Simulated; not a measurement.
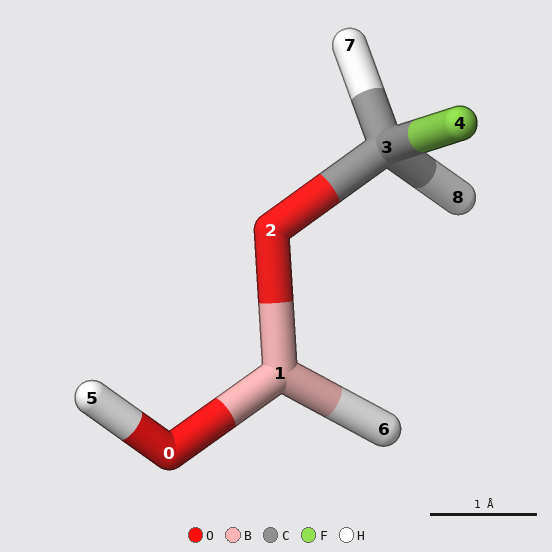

The picture shows the input geometry. Atoms are numbered from 0, in the order of the input.

Input file:

```yaml
crystal:
  periodic: [false, false, false]
  atoms:
    - {symbol: O, position_ang: [0.327236, 1.612800, 1.586982]}
    - {symbol: B, position_ang: [0.266610, 0.424639, 0.952892]}
    - {symbol: O, position_ang: [-0.295333, 0.359150, -0.295377]}
    - {symbol: C, position_ang: [-0.285366, -0.822466, -1.008114]}
    - {symbol: F, position_ang: [0.827894, -0.866052, -1.804111]}
    - {symbol: H, position_ang: [-0.024491, 2.335966, 1.057769]}
    - {symbol: H, position_ang: [0.685173, -0.554518, 1.497023]}
    - {symbol: H, position_ang: [-1.161639, -0.842627, -1.659076]}
    - {symbol: H, position_ang: [-0.251586, -1.693092, -0.345087]}
basis:
  gaussian: {orbitals: "6-31G*"}
hamiltonian: {xc: {name: BLYP}, dispersion: d3bj}
md: {timestep: 0.5 fs, n_steps: 30, ensemble: nve, temperature: 700, initial_velocities: maxwell_boltzmann, seed: 592}
```

It was started with:

```sh
dft run in.yaml --threads 2 --pin off --events-out ev --progress --plain --max-ram 4352MiB
```

Result (its end):

```
mean field -8589.15925726 eV, -315.6457807632 hartree, gradient 1.2e-5 eV, S^2 0.000000; 1 other end points of the search recorded, 0 dependent functions left out
the calculation of the forces begins
reference -8589.15950236 eV, -315.6457897702 hartree; 20, 20 occupied and 63, 63 virtual orbitals, 886 factors
md step    30: t =    15.00 fs  T =   357.5 K  F+E_penalty+E_count = -8589.40931127 eV  E_kin = 0.323500 eV  conserved = -8589.08581116 eV  (27 SCF iters, 3 dispersion substeps)
Total energy: -8589.40955637 eV, -315.6549790856 hartree
Atom 0 at     0.269597     1.686589     1.573907 Å, force     0.815739    -0.506166    -0.961039 eV/Å
Atom 1 at     0.306632     0.383814     1.062179 Å, force    -0.611888     0.794553    -0.585790 eV/Å
Atom 2 at    -0.240284     0.321621    -0.236220 Å, force     0.210328    -0.729441     0.298535 eV/Å
Atom 3 at    -0.326689    -0.842858    -1.075557 Å, force    -0.564519     1.269566     0.665023 eV/Å
Atom 4 at     0.833782    -0.860244    -1.850759 Å, force    -0.861785    -0.424055    -0.025314 eV/Å
Atom 5 at     0.268825     2.273761     0.753900 Å, force    -0.419772    -0.430348     0.986107 eV/Å
Atom 6 at     0.735643    -0.567635     1.687000 Å, force    -0.304788     0.337793    -0.160245 eV/Å
Atom 7 at    -1.305597    -0.707491    -1.624439 Å, force     1.112866     0.034158    -0.408982 eV/Å
Atom 8 at    -0.458092    -1.757097    -0.486419 Å, force     0.623819    -0.346059     0.191703 eV/Å
Dipole moment:    -0.217131    -0.118773    -0.189128 e Å
```

The run converged.

Timing: the calculation behind this (9 atoms in its input) took 30 s of wall time on 2 threads of Arm Neoverse V2. The host was shared with other jobs. The program was a development build.
